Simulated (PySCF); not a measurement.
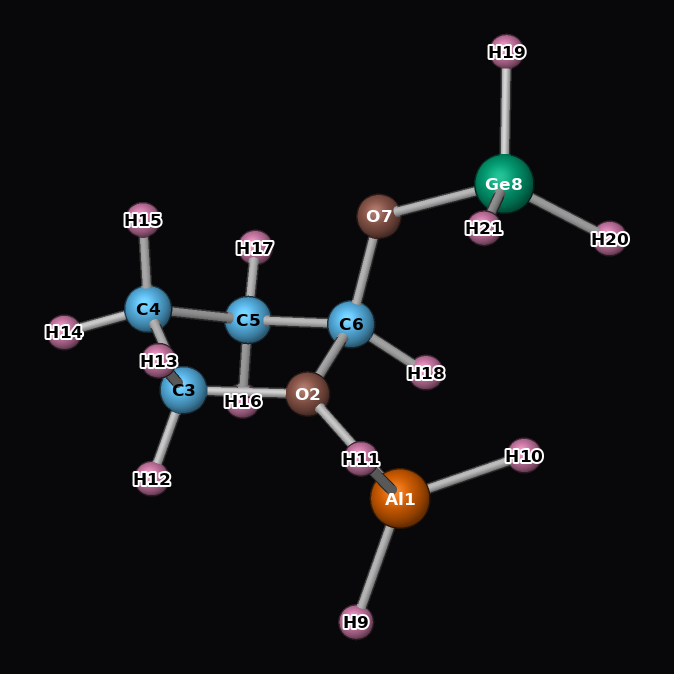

The questions are on Mulliken charges. The geometry was computed by an optimisation with PBE0-D3(BJ)/def2-SVP. No frequency run is at hand to confirm it as a minimum. Level of theory: PBE0/pcSseg-1 in benzene (IEF-PCM) (PySCF 2.14.0).

Give the Mulliken charges atom by atom.

```json
{"atom": "Al1", "value (e)": "0.79"}
{"atom": "O2", "value (e)": "−0.72"}
{"atom": "C3", "value (e)": "0.12"}
{"atom": "C4", "value (e)": "−0.29"}
{"atom": "C5", "value (e)": "−0.20"}
{"atom": "C6", "value (e)": "0.41"}
{"atom": "O7", "value (e)": "−0.71"}
{"atom": "Ge8", "value (e)": "0.46"}
{"atom": "H9", "value (e)": "−0.30"}
{"atom": "H10", "value (e)": "−0.33"}
{"atom": "H11", "value (e)": "−0.30"}
{"atom": "H12", "value (e)": "0.15"}
{"atom": "H13", "value (e)": "0.16"}
{"atom": "H14", "value (e)": "0.15"}
{"atom": "H15", "value (e)": "0.15"}
{"atom": "H16", "value (e)": "0.14"}
{"atom": "H17", "value (e)": "0.15"}
{"atom": "H18", "value (e)": "0.14"}
{"atom": "H19", "value (e)": "0.00"}
{"atom": "H20", "value (e)": "0.01"}
{"atom": "H21", "value (e)": "0.02"}
```

Mulliken values depend strongly on the basis set and can even reverse the polarity of a bond.

Time and hardware: the PBE0/pcSseg-1 NMR shielding run behind this (21 atoms in its input) needed 59 s of wall time on one thread of Arm Neoverse V1, with a peak memory of 1.4 GiB. The host was shared with other jobs, which can slow a run.
